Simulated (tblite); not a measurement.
**Geometry relaxation of BSi2H6ClO4**

- system: BSi2H6ClO4, SMILES OB(O)O[Si](O)([SiH3])Cl
- method: GFN2-xTB geometry optimisation, gas phase (tblite 0.8.0)

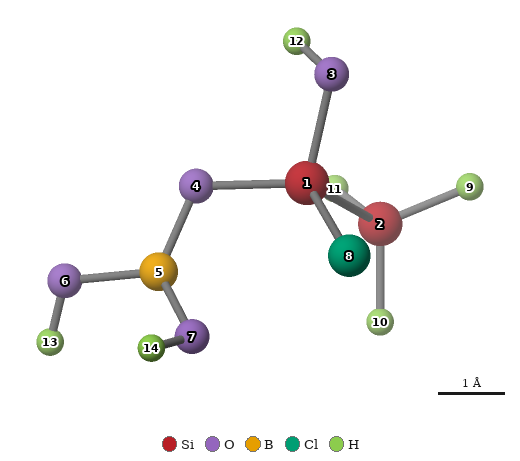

Fig. 1: The starting structure (ball-and-stick view, seen at a tilt; atoms are numbered from 1 in the order of the input). Bond lengths as drawn: B–O 1.44 to 1.48 Å, Cl–Si 2.09 Å, H–O 0.97 to 1.00 Å, H–Si 1.45 to 1.49 Å, O–Si 1.71 to 1.72 Å and Si–Si 2.22 Å.

### Input file
```
{"job": {"kind": "relax", "xc": "GFN2-xTB", "basis": "xTB"}, "charge": 0, "multiplicity": 1}
Si     0.692648     0.389975    -0.728830
Si     2.121334    -0.209948     0.867250
O      1.513393     0.217380    -2.228583
O     -0.636627    -0.674577    -0.815442
B     -1.699966    -0.328927     0.098758
O     -2.805750    -1.305636     0.178108
O     -2.028384     1.028514     0.546847
Cl     0.153082     2.395511    -0.499276
H      3.452957     0.347063     0.559568
H      1.598759     0.244362     2.190803
H      2.208233    -1.659900     0.875023
H      1.526654    -0.761225    -2.406087
H     -3.226931    -1.312661     1.085379
H     -2.902923     1.326190     0.247578
```

The first line tells a small driver script what to run in tblite; the rest is the geometry in Å.

Run on 1 CPU thread, shared host.

Command:
```bash
OMP_NUM_THREADS=1 python <driver script> task.json out
```

### Log
```
step      E/eV     max force
  0    -783.09394    3.669
  1    -783.75345    2.575
  2    -784.14690    1.807
  3    -784.23870    1.141
  4    -784.32840    0.644
  5    -784.37178    0.631
  6    -784.43059    0.567
  7    -784.47798    0.617
  8    -784.53138    0.595
  9    -784.57150    0.515
 10    -784.59942    0.394
 11    -784.61897    0.426
 12    -784.64146    0.583
 13    -784.67185    0.533
 14    -784.69497    0.432
 15    -784.71293    0.322
 16    -784.72284    0.314
 17    -784.73019    0.190
 18    -784.73643    0.257
 19    -784.74523    0.210
 20    -784.75143    0.208
 21    -784.75590    0.190
 22    -784.75856    0.146
 23    -784.76156    0.155
 24    -784.76474    0.137
 25    -784.76775    0.111
 26    -784.76949    0.107
 27    -784.77105    0.095
 28    -784.77259    0.115
 29    -784.77426    0.105
 30    -784.77572    0.109
 31    -784.77715    0.146
 32    -784.77903    0.154
 33    -784.78147    0.122
 34    -784.78375    0.137
 35    -784.78519    0.112
 36    -784.78619    0.079
 37    -784.78727    0.086
 38    -784.78868    0.099
 39    -784.79019    0.106
 40    -784.79150    0.109
 41    -784.79270    0.114
 42    -784.79424    0.119
 43    -784.79631    0.100
 44    -784.79735    0.063
 45    -784.79774    0.044
 46    -784.79800    0.040
 47    -784.79832    0.048
 48    -784.79868    0.060
 49    -784.79900    0.058
 50    -784.79929    0.050
 51    -784.79959    0.045
 52    -784.80006    0.053
 53    -784.80046    0.060
 54    -784.80079    0.053
 55    -784.80106    0.048
 56    -784.80140    0.047
 57    -784.80184    0.051
 58    -784.80230    0.067
 59    -784.80273    0.088
 60    -784.80337    0.076
 61    -784.80460    0.096
 62    -784.80629    0.153
 63    -784.80799    0.110
 64    -784.79829    1.024
 65    -784.80967    0.067
 66    -784.81044    0.069
 67    -784.79774    1.227
 68    -784.81304    0.064
 69    -784.81480    0.073
 70    -784.79556    1.501
 71    -784.81805    0.074
 72    -784.82032    0.089
 73    -784.79683    1.537
 74    -784.82344    0.076
 75    -784.82528    0.102
 76    -784.82276    0.790
 77    -784.82807    0.123
 78    -784.82901    0.156
 79    -784.83016    0.311
 80    -784.83093    0.197
 81    -784.83251    0.067
 82    -784.83417    0.114
 83    -784.83476    0.384
 84    -784.83770    0.164
 85    -784.83933    0.152
 86    -784.83475    0.706
 87    -784.84299    0.192
 88    -784.84441    0.139
 89    -784.84655    0.287
 90    -784.84808    0.102
 91    -784.84938    0.058
 92    -784.85103    0.049
 93    -784.85188    0.055
 94    -784.85332    0.143
 95    -784.85421    0.185
 96    -784.85546    0.137
 97    -784.85632    0.099
 98    -784.85756    0.100
 99    -784.85907    0.079
100    -784.86057    0.087
101    -784.86157    0.061
102    -784.86202    0.205
103    -784.86279    0.080
104    -784.86336    0.057
105    -784.86426    0.045
106    -784.86474    0.048
107    -784.86540    0.051
108    -784.86611    0.054
109    -784.86696    0.058
110    -784.86782    0.058
111    -784.86844    0.061
112    -784.86894    0.064
113    -784.86946    0.058
114    -784.87012    0.049
115    -784.87099    0.072
116    -784.87205    0.085
117    -784.87304    0.069
118    -784.87366    0.042
119    -784.87397    0.043
120    -784.87420    0.047
121    -784.87451    0.054
122    -784.87498    0.063
123    -784.87557    0.057
124    -784.87606    0.065
125    -784.87655    0.065
126    -784.87719    0.086
127    -784.87793    0.106
128    -784.87876    0.093
129    -784.87951    0.090
130    -784.88052    0.088
131    -784.88173    0.117
132    -784.88384    0.167
133    -784.88591    0.151
134    -784.88764    0.118
135    -784.88802    0.179
136    -784.88905    0.094
137    -784.88953    0.082
138    -784.89072    0.099
139    -784.89126    0.086
140    -784.89194    0.082
141    -784.89248    0.060
142    -784.89289    0.084
143    -784.89324    0.060
144    -784.89362    0.053
145    -784.89404    0.051
146    -784.89448    0.063
147    -784.89471    0.056
148    -784.89498    0.049
149    -784.89526    0.040
150    -784.89556    0.043
151    -784.89584    0.049
152    -784.89607    0.040
153    -784.89627    0.034
154    -784.89647    0.042
155    -784.89672    0.048
156    -784.89701    0.047
157    -784.89731    0.035
158    -784.89743    0.026
159    -784.89750    0.027
160    -784.89756    0.020
161    -784.89763    0.019
162    -784.89771    0.028
163    -784.89780    0.029
164    -784.89790    0.026
165    -784.89803    0.025
166    -784.89817    0.023
167    -784.89829    0.036
168    -784.89839    0.029
169    -784.89848    0.042
170    -784.89858    0.027
171    -784.89871    0.027
172    -784.89893    0.033
173    -784.89902    0.022
174    -784.89906    0.015
175    -784.89909    0.015
176    -784.89911    0.014
177    -784.89914    0.013
178    -784.89916    0.014
179    -784.89919    0.013
180    -784.89921    0.018
181    -784.89923    0.017
182    -784.89926    0.017
183    -784.89930    0.017
184    -784.89935    0.019
185    -784.89941    0.020
186    -784.89948    0.020
187    -784.89955    0.016
188    -784.89961    0.018
189    -784.89968    0.023
190    -784.89978    0.026
191    -784.89989    0.028
192    -784.90000    0.032
193    -784.90009    0.025
194    -784.90016    0.019
195    -784.90022    0.018
196    -784.90032    0.027
197    -784.90048    0.030
198    -784.90072    0.047
199    -784.90104    0.055
200    -784.90147    0.061
201    -784.90147    0.061
202    -784.90500    0.074
203    -784.90623    0.145
204    -784.90730    0.173
205    -784.90746    0.353
206    -784.91074    0.194
207    -784.90910    0.412
208    -784.91347    0.093
209    -784.91352    0.135
210    -784.91481    0.044
211    -784.91505    0.098
212    -784.91519    0.064
213    -784.91530    0.038
214    -784.91535    0.041
215    -784.91540    0.026
216    -784.91543    0.013
217    -784.91545    0.012
218    -784.91547    0.006
```

### Trajectory as extended XYZ (Å, eV, eV/Å), 8 of the 26 frames kept, from step=0 to step=218
```
14
Properties=species:S:1:pos:R:3:forces:R:3 step=0 energy=-783.09394
Si    0.6926    0.3900   -0.7288   -0.3770   0.7140  -2.3470
Si    2.1213   -0.2099    0.8672    0.4120   0.1850   1.0360
O     1.5134    0.2174   -2.2286   -1.3240  -1.5380   1.5790
O    -0.6366   -0.6746   -0.8154   -1.0240   2.2640   2.6990
B    -1.7000   -0.3289    0.0988   -2.1830  -0.3790  -1.9260
O    -2.8057   -1.3056    0.1781    1.9050   1.4590   1.6960
O    -2.0284    1.0285    0.5468    0.5450  -2.3560  -0.8770
Cl    0.1531    2.3955   -0.4993    0.4390  -0.9630  -0.5200
H     3.4530    0.3471    0.5596   -0.1650  -0.1210   0.2080
H     1.5988    0.2444    2.1908    0.3650  -0.1870  -0.2680
H     2.2082   -1.6599    0.8750    0.1840  -0.3650   0.1710
H     1.5267   -0.7612   -2.4061    0.1150   1.5120  -0.2110
H    -3.2269   -1.3127    1.0854    0.5450   0.1920  -1.6700
H    -2.9029    1.3262    0.2476    0.5620  -0.4180   0.4300
14
Properties=species:S:1:pos:R:3:forces:R:3 step=36 energy=-784.78619
Si    0.7824    0.4868   -0.7645    0.0760   0.0200  -0.0050
Si    2.1812   -0.2090    0.9268   -0.0030   0.0270  -0.0010
O     1.3257    0.0805   -2.2448   -0.0230  -0.0130   0.0490
O    -0.6136   -0.3225   -0.5487    0.0460   0.0180   0.0140
B    -1.8099   -0.2188    0.0376    0.0010  -0.0350  -0.0480
O    -2.4989   -1.3716    0.2543   -0.0100  -0.0060  -0.0560
O    -2.2754    1.0116    0.3888    0.0260  -0.0010   0.0180
Cl    0.4652    2.4588   -0.9385    0.0260  -0.0380  -0.0150
H     3.5559    0.2827    0.7828   -0.0020   0.0310  -0.0450
H     1.7349    0.2235    2.2571   -0.0090  -0.0360   0.0200
H     2.3084   -1.6759    0.9685   -0.0320   0.0160   0.0190
H     1.3304   -0.8217   -2.5544   -0.0340   0.0090  -0.0100
H    -3.3776   -1.2743    0.6171   -0.0250  -0.0480   0.0380
H    -3.1422    1.0460    0.7890   -0.0370   0.0550   0.0230
14
Properties=species:S:1:pos:R:3:forces:R:3 step=63 energy=-784.80799
Si    0.8128    0.4777   -0.7561    0.0490  -0.0510   0.0440
Si    2.2009   -0.1563    0.9648    0.0030  -0.0080   0.0320
O     1.4036   -0.0700   -2.1692   -0.0110  -0.0210  -0.0130
O    -0.6149   -0.2827   -0.5794    0.0530  -0.0150   0.0060
B    -1.8057   -0.2215    0.0228    0.0230   0.0560  -0.0520
O    -2.5404   -1.3646    0.0581   -0.0850   0.0170   0.0140
O    -2.2189    0.9627    0.5540   -0.0730   0.0380   0.0190
Cl    0.5587    2.4534   -1.0216   -0.0320   0.0210  -0.0050
H     3.5594    0.3683    0.7908   -0.0040   0.0190  -0.0050
H     1.7569    0.2457    2.3059   -0.0280   0.0540  -0.0050
H     2.3427   -1.6168    1.0504    0.0020  -0.0430  -0.0330
H     1.0210   -0.8171   -2.6241   -0.0160   0.0180   0.0050
H    -3.3974   -1.2949    0.4779    0.0110  -0.0680  -0.0160
H    -3.1124    1.0123    0.8967    0.1090  -0.0170   0.0090
14
Properties=species:S:1:pos:R:3:forces:R:3 step=99 energy=-784.85907
Si    0.7987    0.3044   -0.7731   -0.0060   0.0160  -0.0090
Si    2.1899   -0.0965    1.0020    0.0290   0.0000   0.0590
O     1.4952   -0.3620   -2.0752    0.0210  -0.0160   0.0380
O    -0.6223   -0.4647   -0.5791   -0.0160  -0.0130  -0.0650
B    -1.7967   -0.2899    0.0401    0.0030  -0.0140  -0.0080
O    -2.7529   -1.2342   -0.1633    0.0370   0.0690  -0.0110
O    -1.9498    0.8127    0.8290   -0.0270  -0.0690  -0.0170
Cl    0.3763    2.2397   -1.2099   -0.0010   0.0060  -0.0130
H     3.5080    0.5278    0.8461   -0.0120   0.0240  -0.0330
H     1.6380    0.4173    2.2648    0.0070  -0.0100   0.0050
H     2.4429   -1.5270    1.2189   -0.0230  -0.0100  -0.0100
H     1.0486   -0.4771   -2.9133   -0.0040  -0.0120  -0.0080
H    -3.6039   -1.1032    0.2522    0.0230   0.0110   0.0260
H    -2.8054    0.9488    1.2319   -0.0310   0.0190   0.0470
14
Properties=species:S:1:pos:R:3:forces:R:3 step=126 energy=-784.87719
Si    0.7681    0.2994   -0.7965   -0.0460   0.0430  -0.0590
Si    2.1321   -0.0379    1.0114    0.0210  -0.0140   0.0030
O     1.5474   -0.4665   -1.9916    0.0180   0.0120   0.0030
O    -0.7057   -0.3863   -0.7165   -0.0200  -0.0520   0.0180
B    -1.8280   -0.2763    0.0074   -0.0060   0.0070   0.0130
O    -2.8686   -1.0835   -0.3194    0.0350  -0.0020  -0.0390
O    -1.8439    0.6281    1.0291    0.0180   0.0290   0.0210
Cl    0.4359    2.2168   -1.3787    0.0040  -0.0020   0.0080
H     3.4289    0.6155    0.7936   -0.0130   0.0120   0.0350
H     1.5960    0.4701    2.2815    0.0000   0.0010  -0.0170
H     2.4220   -1.4630    1.2186   -0.0150  -0.0070   0.0210
H     1.2102   -0.5498   -2.8827   -0.0260  -0.0250  -0.0170
H    -3.6709   -1.0171    0.1962    0.0310   0.0360   0.0150
H    -2.6569    0.7466    1.5189   -0.0030  -0.0400  -0.0040
14
Properties=species:S:1:pos:R:3:forces:R:3 step=162 energy=-784.89771
Si    0.7816    0.3344   -0.8940    0.0040  -0.0080  -0.0010
Si    2.0061    0.0668    1.0263   -0.0110  -0.0080  -0.0130
O     1.5624   -0.5243   -2.0246    0.0190  -0.0050   0.0080
O    -0.7243   -0.2897   -0.8596   -0.0030   0.0090  -0.0070
B    -1.7650   -0.2712   -0.0196   -0.0040   0.0090   0.0100
O    -2.9516   -0.7440   -0.4744    0.0110   0.0060   0.0060
O    -1.5607    0.2098    1.2441   -0.0210  -0.0050  -0.0040
Cl    0.5204    2.2269   -1.5782    0.0000   0.0050   0.0080
H     3.3089    0.7352    0.9196    0.0000   0.0020   0.0060
H     1.3516    0.5948    2.2281   -0.0020   0.0060  -0.0050
H     2.2844   -1.3526    1.2877    0.0000  -0.0010   0.0130
H     1.1567   -0.7858   -2.8505   -0.0070  -0.0020  -0.0270
H    -3.6949   -0.7174    0.1260    0.0020  -0.0100   0.0050
H    -2.3093    0.2132    1.8401    0.0130   0.0020   0.0010
14
Properties=species:S:1:pos:R:3:forces:R:3 step=189 energy=-784.89968
Si    0.7877    0.3359   -0.9235   -0.0080   0.0030  -0.0080
Si    1.9543    0.0774    1.0328   -0.0010   0.0070  -0.0130
O     1.5506   -0.5486   -2.0471    0.0060   0.0040   0.0050
O    -0.7417   -0.2311   -0.9046   -0.0010  -0.0020  -0.0040
B    -1.7497   -0.2632   -0.0266   -0.0010   0.0110   0.0030
O    -2.9538   -0.7104   -0.4589   -0.0020   0.0010  -0.0020
O    -1.4941    0.1431    1.2539    0.0140  -0.0020   0.0060
Cl    0.5974    2.2353   -1.6115   -0.0090   0.0080  -0.0040
H     3.2743    0.7145    0.9493    0.0110  -0.0010  -0.0030
H     1.2797    0.6628    2.1954    0.0000   0.0020   0.0080
H     2.1922   -1.3379    1.3444   -0.0060  -0.0190   0.0110
H     1.1526   -0.7662   -2.8901    0.0060  -0.0060  -0.0020
H    -3.6710   -0.7218    0.1731    0.0040  -0.0070  -0.0010
H    -2.2122    0.1063    1.8845   -0.0130   0.0000   0.0030
14
Properties=species:S:1:pos:R:3:forces:R:3 step=218 energy=-784.91547
Si    0.7753    0.4565   -0.9873   -0.0020  -0.0010  -0.0010
Si    1.7214    0.2564    1.0897   -0.0020   0.0000  -0.0010
O     1.6380   -0.4413   -2.0257    0.0000   0.0020   0.0020
O    -0.7488   -0.1392   -1.0386    0.0000   0.0010   0.0040
B    -1.6515   -0.3763   -0.0826    0.0030   0.0010   0.0030
O    -2.8759   -0.8248   -0.4455    0.0020   0.0010   0.0000
O    -1.2615   -0.1622    1.2149   -0.0010  -0.0030  -0.0060
Cl    0.5570    2.3164   -1.7629    0.0000  -0.0010   0.0000
H     3.1743    0.4694    1.0265    0.0020   0.0010   0.0000
H     1.2002    1.2321    2.0530   -0.0010   0.0010   0.0010
H     1.5204   -1.0794    1.6630    0.0000  -0.0010   0.0010
H     1.3184   -0.6790   -2.8962    0.0000  -0.0010  -0.0020
H    -3.5091   -0.9904    0.2513   -0.0020   0.0000   0.0020
H    -1.8916   -0.3423    1.9119    0.0000   0.0010  -0.0020
```

### Summary

| quantity | value |
| --- | --- |
| outcome | converged |
| total energy | −784.9155 eV |
| wall time | 5.6 s |
| peak memory | 0.18 GiB |

Hardware used: one thread of Arm Neoverse V1. The machine was shared with other jobs.
